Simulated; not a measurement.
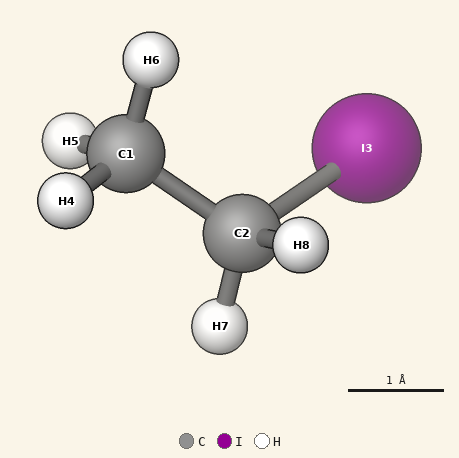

Figure 1. The structure as given in the input (ball-and-stick view, seen at a tilt; atoms are numbered from 1 in the order of the input).

# C$_{2}$H$_{5}$I: single-point calculation

- system: C$_{2}$H$_{5}$I, SMILES CCI
- method: B97M-V/def2-SVP, RKS, core potentials def2-SVP

The geometry comes from this level: PBE0-D4/def2-TZVP.

### Input file
```yaml
crystal:
  periodic: [false, false, false]
  atoms:
    - {symbol: C, position_ang: [-0.500190, 0.582180, -0.299820]}
    - {symbol: C, position_ang: [0.252650, -0.633920, 0.174030]}
    - {symbol: I, position_ang: [2.115470, -0.115950, 1.112190]}
    - {symbol: H, position_ang: [-1.438760, 0.268350, -0.769010]}
    - {symbol: H, position_ang: [0.074520, 1.146430, -1.035610]}
    - {symbol: H, position_ang: [-0.741840, 1.250300, 0.527990]}
    - {symbol: H, position_ang: [0.528870, -1.300840, -0.639770]}
    - {symbol: H, position_ang: [-0.290720, -1.196550, 0.930020]}
basis:
  gaussian:
    orbitals: def2-SVP
hamiltonian:
  xc: {name: B97M-V}
accuracy: high
output: {orbitals: {seedname: orbitals}}
```

Launched with:
```bash
dft run molecule.yaml --threads 1 --pin off --max-ram 3480MiB --events-out events.jsonl --progress --plain --runs-dir runs
```

### Output
```
Functional definition: B97M-V
  name "B97M-V"
  parameter cx00 = 1.000
  parameter cx01 = 1.308
  parameter cx02 = 1.901
  parameter cx10 = 0.416
  parameter cx11 = 3.070
  parameter css00 = 1.000
  parameter css02 = -1.855
  parameter css10 = -5.668
  parameter css32 = -20.497
  parameter css42 = -20.364
  parameter cos00 = 1.000
  parameter cos01 = 1.573
  parameter cos03 = -6.298
  parameter cos10 = 2.535
  parameter cos32 = -6.427
  parameter b = 6.0
  parameter c = 0.01
  gx(w, u) = cx00 + cx01*u + cx02*u^2 + (cx10 + cx11*u)*w
  gss(w, u) = css00 + css02*u^2 + css10*w + (css32*w^3 + css42*w^4)*u^2
  gos(w, u) = cos00 + cos01*u + cos03*u^3 + cos10*w + cos32*w^3*u^2
  exchange = spin_sum(e_x_unif_s*gx(b97_w, b97_u_x))
  correlation = spin_sum(e_c_pw_mod_same_spin*gss(b97_w, b97_u_same))
      + integral(e_c_pw_mod_opposite_spin*gos(b97_w_opposite, b97_u_opposite)) + vv10(b, c)
1976 factors; integrals over basis functions are off by at most 3.2e-9 eV
mean field evaluation 1: about -10248.2100 eV, gradient 4.9e1 eV
mean field evaluation 2: about -10238.2866 eV, gradient 7.4e1 eV
mean field evaluation 4: about -10254.4264 eV, gradient 4.4e0 eV
mean field evaluation 8: about -10254.4751 eV, gradient 8.5e-2 eV
mean field evaluation 16: about -10254.4752 eV, gradient 7.7e-6 eV
mean field -10254.47515281 eV, -376.8450111328 hartree, gradient 1.3e-8 eV, S^2 0.000000; 0 other end points of the search recorded, 0 dependent functions left out
reference -10254.47515721 eV, -376.8450112946 hartree; 21, 21 occupied and 58, 58 virtual orbitals, 1976 factors
Total energy: -10254.47515721 eV, -376.8450112946 hartree
```

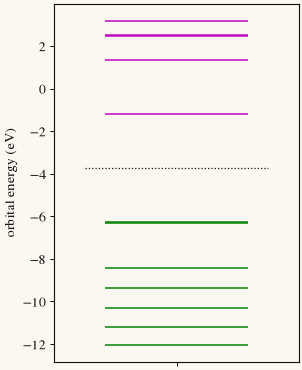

Figure 2. Orbital energies near the frontier; the dotted line parts filled from empty levels, and levels within 0.02 eV of each other stand side by side. Highest filled −6.27 eV, lowest empty −1.19 eV, 5.08 eV apart.

### Key numbers

| quantity | value |
| --- | --- |
| outcome | converged |
| total energy | −376.845011 hartree |
| basis functions | 79 |
| SCF solution under orbital rotations | stable |
| HOMO | −6.27 eV |
| LUMO | −1.19 eV |
| hardware | 1 thread of Arm Neoverse V1, 24 GiB of memory available, shared host |
| wall time | 56 s |
| peak memory | 0.43 GiB |
